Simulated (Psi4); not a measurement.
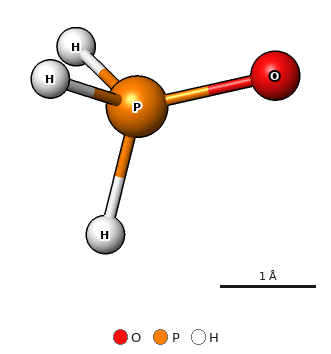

Fig. 1: The structure as given in the input (ball-and-stick view, seen at a tilt).

**PH$_{3}$O: geometry relaxation (part 1 of 4)**

PH$_{3}$O, SMILES O=[PH3], computed with wB97X-D/def2-SVP, RKS (Psi4 1.11).

The geometry comes from this level: MMFF94 from SMILES.

The input (run.py)
```python
import psi4
from rdkit import Chem
from rdkit.Chem import AllChem

psi4.set_memory('1600 MB')
psi4.set_num_threads(1)
psi4.set_output_file('output.dat', False)

rd = Chem.AddHs(Chem.MolFromSmiles('O=[PH3]'))
AllChem.EmbedMolecule(rd, randomSeed=477)
AllChem.MMFFOptimizeMolecule(rd, maxIters=2000)
atoms = '\n'.join(Chem.MolToXYZBlock(rd).splitlines()[2:])
molecule = psi4.geometry('0 1\n' + atoms + '')

psi4.set_options(dict(basis='def2-SVP', reference='rks', geom_maxiter=60))

e_tot, wfn = psi4.optimize("WB97X-D", return_wfn=True)
print(f'WB97X-D energy: {e_tot:.10f} Eh')
print(molecule.to_string(dtype='xyz', units='Angstrom'))
```

Run on 1 thread of Intel Xeon @ 2.50GHz (Skylake/Cascade Lake), 16 GiB of memory available, shared host.

Command:
```bash
python run.py
```

What the program printed
```
Psi4 1.11 release

gradient() will perform analytic gradient computation.

   => Loading Basis Set <=

    Name: DEF2-SVP
    Role: ORBITAL
    Keyword: BASIS

   => WB97X-D: Empirical Dispersion <=

    Chai and Head-Gordon Dispersion Correction

        s6 =       1.000000

         ---------------------------------------------------------
                                   SCF
                              RKS Reference
                        1 Threads,   1525 MiB Core
         ---------------------------------------------------------

  ==> Geometry <==

    Molecular point group: c1
    Full point group: C1

    Geometry (in Angstrom), charge = 0, multiplicity = 1:

       Center              X                  Y                   Z               Mass
    ------------   -----------------  -----------------  -----------------  -----------------
         O            1.003613667803    -0.315722131205     0.174530821379    15.994914619570
         P           -0.417517332197     0.131344868795    -0.072607178621    30.973761998420
         H           -1.217150332197     0.418401868795     1.053936821379     1.007825032230
         H           -0.610121332197     1.309273868795    -0.825141178621     1.007825032230
         H           -1.269131332197    -0.753594131205    -0.767270178621     1.007825032230

  Running in c1 symmetry.

  Rotational constants: A =      3.56414  B =      0.55652  C =      0.55652 [cm^-1]
  Rotational constants: A = 106850.11945  B =  16683.96921  C =  16683.96779 [MHz]
  Nuclear repulsion =   64.741574708196495

  Charge       = 0
  Multiplicity = 1
  Electrons    = 26
  Nalpha       = 13
  Nbeta        = 13

  ==> Algorithm <==

  SCF Algorithm Type is DF.
  DIIS enabled.
  MOM disabled.
  Fractional occupation disabled.
  Guess Type is SAD.
  Energy threshold   = 1.00e-08
  Density threshold  = 1.00e-08
  Integral threshold = 1.00e-12

  ==> Primary Basis <==

  Basis Set: DEF2-SVP
    Blend: DEF2-SVP
    Number of shells: 23
    Number of basis functions: 47
    Number of Cartesian functions: 49
    Spherical Harmonics?: true
    Max angular momentum: 2

  ==> DFT Potential <==

   => LibXC <=

    Version 7.1.2

   => Composite Functional: WB97X-D <=

    wB97X-D Hyb-GGA Exchange-Correlation Functional

    Deriv               =              1
    GGA                 =           TRUE
    Meta                =          FALSE

    Exchange Hybrid     =           TRUE
    MP2 Hybrid          =          FALSE

   => Exchange-Correlation Functionals <=

    1.0000   wB97X-D range-separated functional

   => Exact (HF) Exchange <=

    0.7780            HF,LR [omega = 0.2000]
    0.2220               HF

   => LibXC Density Thresholds  <==

    XC_HYB_GGA_XC_WB97X_D:  1.00E-14

   => Molecular Quadrature <=

    Radial Scheme          =       TREUTLER
    Pruning Scheme         =           NONE
    Nuclear Scheme         =       TREUTLER

    Blocking Scheme        =         OCTREE
    BS radius alpha        =              1
    Pruning alpha          =              1
    Radial Points          =             75
    Spherical Points       =            302
    Total Points           =         108496
    Total Blocks           =            876
    Max Points             =            254
    Max Functions          =             47
    Weights Tolerance      =       1.00E-15

   => Loading Basis Set <=

    Name: (DEF2-SVP AUX)
    Role: JKFIT
    Keyword: DF_BASIS_SCF

  ==> Integral Setup <==

  DFHelper Memory: AOs need 0.014 GiB; user supplied 0.981 GiB.
  SCF_SUBTYPE=INCORE selected. In-core MEM_DF algorithm will be used.
  Using in-core AOs.

  ==> MemDFJK: Density-Fitted J/K Matrices <==

    J tasked:                   Yes
    K tasked:                   Yes
    wK tasked:                  Yes
    Omega:                2.000E-01
    Memory [MiB]:              1004
    Algorithm:                 Core
    Schwarz Cutoff:           1E-12
    Mask sparsity (%):       0.0905
    Fitting Condition:        1E-10

   => Auxiliary Basis Set <=

  Basis Set: (DEF2-SVP AUX)
    Blend: DEF2-UNIVERSAL-JKFIT
    Number of shells: 81
    Number of basis functions: 259
    Number of Cartesian functions: 308
    Spherical Harmonics?: true
    Max angular momentum: 4

  Cached 100.0% of DFT collocation blocks in 0.136 [GiB].

  Minimum eigenvalue in the overlap matrix is 1.6334389130E-02.
  Reciprocal condition number of the overlap matrix is 3.8792311242E-03.
    Using symmetric orthogonalization.

  ==> Pre-Iterations <==

  SCF Guess: Superposition of Atomic Densities via on-the-fly atomic UHF (no occupation information).

   -------------------------
    Irrep   Nso     Nmo
   -------------------------
     A         47      47
   -------------------------
    Total      47      47
   -------------------------

  ==> Iterations <==

                           Total Energy        Delta E     RMS |[F,P]|

   @DF-RKS iter SAD:  -417.86169666656139   -4.17862e+02   0.00000e+00
   @DF-RKS iter   1:  -417.96742439360105   -1.05728e-01   1.40886e-02 ADIIS/DIIS
   @DF-RKS iter   2:  -417.60692046455000    3.60504e-01   2.46807e-02 ADIIS/DIIS
   @DF-RKS iter   3:  -418.16004234021051   -5.53122e-01   1.05085e-03 ADIIS/DIIS
   @DF-RKS iter   4:  -418.16110288774343   -1.06055e-03   2.44429e-04 ADIIS/DIIS
   @DF-RKS iter   5:  -418.16118750587373   -8.46181e-05   5.99675e-05 DIIS
   @DF-RKS iter   6:  -418.16119341682855   -5.91095e-06   9.95925e-06 DIIS
   @DF-RKS iter   7:  -418.16119365030107   -2.33473e-07   1.83726e-06 DIIS
   @DF-RKS iter   8:  -418.16119365710620   -6.80512e-09   2.98865e-07 DIIS
   @DF-RKS iter   9:  -418.16119365744623   -3.40037e-10   6.75371e-08 DIIS
   @DF-RKS iter  10:  -418.16119365746590   -1.96678e-11   7.76727e-09 DIIS
  Energy and wave function converged.

  ==> Post-Iterations <==

   Electrons on quadrature grid:
      Ntotal   =   26.0000027401 ; deviation = 2.740e-06

    Orbital Energies [Eh]
    ---------------------

    Doubly Occupied:

       1A    -77.301948     2A    -19.208554     3A     -6.751725
       4A     -4.903275     5A     -4.903274     6A     -4.902392
       7A     -1.045496     8A     -0.747488     9A     -0.531807
      10A     -0.531802    11A     -0.462345    12A     -0.360599
      13A     -0.360598

    Virtual:

      14A      0.105020    15A      0.114407    16A      0.142637
      17A      0.142645    18A      0.392884    19A      0.392918
      20A      0.467222    21A      0.546932    22A      0.578709
      23A      0.578730    24A      0.695316    25A      0.697615
      26A      0.697626    27A      0.943711    28A      1.012429
      29A      1.012503    30A      1.154254    31A      1.154255
      32A      1.226517    33A      1.327096    34A      1.427622
      35A      1.551618    36A      1.551631    37A      1.742257
      38A      1.742269    39A      1.894779    40A      2.131829
      41A      2.282351    42A      2.282425    43A      2.783897
      44A      2.783906    45A      2.942461    46A      2.942462
      47A      3.409727

    Final Occupation by Irrep:
              A
    DOCC [    13 ]
    NA   [    13 ]
    NB   [    13 ]

  @DF-RKS Final Energy:  -418.16119365746590

   => Energetics <=

    Nuclear Repulsion Energy =             64.7415747081964952
    One-Electron Energy =                -705.5789035917349565
    Two-Electron Energy =                 246.3353924122222907
    DFT Exchange-Correlation Energy =     -23.6583895262378263
    Empirical Dispersion Energy =          -0.0008676599118876
    VV10 Nonlocal Energy =                  0.0000000000000000
    Total Energy =                       -418.1611936574659012

Computation Completed

Properties will be evaluated at   0.000000,   0.000000,   0.000000 [a0]

Properties computed using the SCF density matrix

 Multipole Moments:

 ------------------------------------------------------------------------------------
     Multipole            Electronic (a.u.)      Nuclear  (a.u.)        Total (a.u.)
 ------------------------------------------------------------------------------------

 L = 1.  Multiply by 2.5417464519 to convert [e a0] to [Debye]
 Dipole X            :          1.1030256           -2.5138151           -1.4107895
 Dipole Y            :         -0.3470639            0.7908080            0.4437442
 Dipole Z            :          0.1917185           -0.4371610           -0.2454425
 Magnitude           :                                                    1.4991591

 ------------------------------------------------------------------------------------

	total time  =          4 seconds =       0.07 minutes

         ------------------------------------------------------------
                                   SCF GRAD
         ------------------------------------------------------------

  ==> Geometry <==

    Molecular point group: c1
    Full point group: C1

    Geometry (in Angstrom), charge = 0, multiplicity = 1:

       Center              X                  Y                   Z               Mass
    ------------   -----------------  -----------------  -----------------  -----------------
         O            1.003613667803    -0.315722131205     0.174530821379    15.994914619570
         P           -0.417517332197     0.131344868795    -0.072607178621    30.973761998420
         H           -1.217150332197     0.418401868795     1.053936821379     1.007825032230
         H           -0.610121332197     1.309273868795    -0.825141178621     1.007825032230
         H           -1.269131332197    -0.753594131205    -0.767270178621     1.007825032230

  Nuclear repulsion =   64.741574708196495

  ==> Basis Set <==

  Basis Set: DEF2-SVP
    Blend: DEF2-SVP
    Number of shells: 23
    Number of basis functions: 47
    Number of Cartesian functions: 49
    Spherical Harmonics?: true
    Max angular momentum: 2

  ==> DFJKGrad: Density-Fitted SCF Gradients <==

    Gradient:                    1
    J tasked:                  Yes
    K tasked:                  Yes
    wK tasked:                 Yes
    Omega:               2.000E-01
    Integrals threads:           1
    Memory [MiB]:             1144
    Schwarz Cutoff:          1E-12
    Fitting Condition:       1E-10

   => Auxiliary Basis Set <=

  Basis Set: (DEF2-SVP AUX)
    Blend: DEF2-UNIVERSAL-JKFIT
    Number of shells: 81
    Number of basis functions: 259
    Number of Cartesian functions: 308
    Spherical Harmonics?: true
    Max angular momentum: 4

   => Molecular Quadrature <=

    Radial Scheme          =       TREUTLER
    Pruning Scheme         =           NONE
    Nuclear Scheme         =       TREUTLER

    Blocking Scheme        =         OCTREE
    BS radius alpha        =              1
    Pruning alpha          =              1
    Radial Points          =             75
    Spherical Points       =            302
    Total Points           =         108496
    Total Blocks           =            876
    Max Points             =            254
    Max Functions          =             47
    Weights Tolerance      =       1.00E-15

  -Total Gradient:
     Atom            X                  Y                   Z
    ------   -----------------  -----------------  -----------------
       1        0.023937128126    -0.007532144674     0.004159584625
       2       -0.030775189903     0.009701878459    -0.005332972064
       3        0.002827914624    -0.001010202435    -0.004308266742
       4        0.000525639141    -0.004391846149     0.002848731652
       5        0.003036817997     0.003423689171     0.002607588909

	total time  =          1 seconds =       0.02 minutes

    			-----------------------------------------

    			 OPTKING 3.0: for geometry optimizations

    			        with contributions from

    			-----------------------------------------

	                            ===> Fragment 1 <==

	 Z (Atomic Numbers)          Masses                          Geom
	       8.000000            15.994915          1.89655497 -0.59662836  0.32981545
	      15.000000            30.973762         -0.78899341  0.24820583 -0.13720768
	       1.000000             1.007825         -2.30008078  0.79066494  1.99165195
	       1.000000             1.007825         -1.15296222  2.47416904 -1.55929084
	       1.000000             1.007825         -2.39831064 -1.42408652 -1.44993050

	 - Coordinate -           - BOHR/RAD -       - ANG/DEG -
	 R(1,2)           =         2.853774           1.510152
	 R(2,3)           =         2.666400           1.410998
	 R(2,4)           =         2.666403           1.411000
	 R(2,5)           =         2.666403           1.411000
	 B(1,2,3)         =         2.052033         117.572810
	 B(1,2,4)         =         2.052034         117.572877
	 B(1,2,5)         =         2.052032         117.572795
	 B(3,2,4)         =         1.750380         100.289376
	 B(3,2,5)         =         1.750380         100.289387
	 B(4,2,5)         =         1.750378         100.289253
	 O(1,2,3,4)       =        -0.763698         -43.756694
	 O(1,2,3,5)       =         0.763700          43.756770
	 O(1,2,4,5)       =        -0.763700         -43.756786
	 O(3,2,1,4)       =         0.875189          50.144622
	 O(3,2,1,5)       =        -0.875189         -50.144663
	 O(3,2,4,5)       =         1.288333          73.816023
	 O(4,2,1,3)       =        -0.875188         -50.144580
	 O(4,2,1,5)       =         0.875190          50.144713
	 O(4,2,3,5)       =        -1.288334         -73.816107
	 O(5,2,1,3)       =         0.875190          50.144673
	 O(5,2,1,4)       =        -0.875191         -50.144764
	 O(5,2,3,4)       =         1.288334          73.816101

	        --- Internal Coordinate Step in ANG or DEG, aJ/ANG or AJ/DEG ---
	-------------------------------------------------------------------------------
	           Coordinate      Previous         Force          Change          New
	           ----------      --------        ------          ------        ------
	               R(1,2)       1.51015       -0.21036       -0.01837       1.49178
	               R(2,3)       1.41100        0.04368        0.01299       1.42399
	               R(2,4)       1.41100        0.04370        0.01300       1.42400
	               R(2,5)       1.41100        0.04364        0.01298       1.42398
	             B(1,2,3)     117.57281       -0.00000       -0.02140     117.55141
	             B(1,2,4)     117.57288       -0.00000       -0.01673     117.55615
	             B(1,2,5)     117.57279       -0.00000       -0.00748     117.56532
	             B(3,2,4)     100.28938        0.00000        0.02541     100.31479
	             B(3,2,5)     100.28939        0.00000        0.01721     100.30660
	             B(4,2,5)     100.28925        0.00000        0.01442     100.30368
	           O(1,2,3,4)     -43.75669       -0.00000       -0.02223     -43.77893
	           O(1,2,3,5)      43.75677        0.00000        0.01811      43.77488
	           O(1,2,4,5)     -43.75679       -0.00000       -0.01519     -43.77197
	           O(3,2,1,4)      50.14462        0.00000        0.01181      50.15644
	           O(3,2,1,5)     -50.14466       -0.00000       -0.01423     -50.15890
	           O(3,2,4,5)      73.81602       -0.00001       -0.03658      73.77944
	           O(4,2,1,3)     -50.14458       -0.00000       -0.00890     -50.15348
	           O(4,2,1,5)      50.14471        0.00000        0.01118      50.15589
	           O(4,2,3,5)     -73.81611        0.00001        0.03484     -73.78126
	           O(5,2,1,3)      50.14467        0.00000        0.00553      50.15020
	           O(5,2,1,4)     -50.14476       -0.00000       -0.00539     -50.15016
	           O(5,2,3,4)      73.81610       -0.00000       -0.02971      73.78639
	-------------------------------------------------------------------------------

	                                 ==> Convergence Check <==

	Measures of convergence in internal coordinates in au.

	Criteria marked as inactive (o), active & met (*), and active & unmet ( ).

	----------------------------------------------------------------------------------------------~
	   Step    Total Energy     Delta E     Max Force     RMS Force      Max Disp      RMS Disp   ~
	----------------------------------------------------------------------------------------------~
	  Convergence Criteria     1.00e-06 *    3.00e-04 *             o    1.20e-03 *             o~
	----------------------------------------------------------------------------------------------~
	     1    -418.16119366   -4.18e+02      2.55e-02      5.79e-03 o    3.47e-02      1.17e-02 o  ~
	----------------------------------------------------------------------------------------------

Next Geometry in Ang
	Fragment 1 (Ang)

	    O   0.9929939912  -0.3123229738   0.1727448569
	    P  -0.4108544735   0.1292384819  -0.0714610120
	    H  -1.2175161090   0.4187832426   1.0657327971
	    H  -0.6048378436   1.3180221467  -0.8310216859
	    H  -1.2700922261  -0.7640165535  -0.7725458492

    Structure for next step:
    Molecular point group: c1
    Full point group: C1

    Geometry (in Angstrom), charge = 0, multiplicity = 1:

    O            0.992183848822    -0.312079407941     0.172593242148
    P           -0.411664615831     0.129482047727    -0.071612626731
    H           -1.218326251314     0.419026808466     1.065581182341
    H           -0.605647985922     1.318265712587    -0.831173300680
    H           -1.270902368485    -0.763772987607    -0.772697463953

gradient() will perform analytic gradient computation.

  ==> Geometry <==

    Molecular point group: c1
    Full point group: C1

    Geometry (in Angstrom), charge = 0, multiplicity = 1:
```

The Psi4 run behind this (5 atoms in its input) needed 17 s (wall time) on one thread of Intel Xeon Platinum 8259CL (Skylake/Cascade Lake). The machine was shared, so the time is rough.
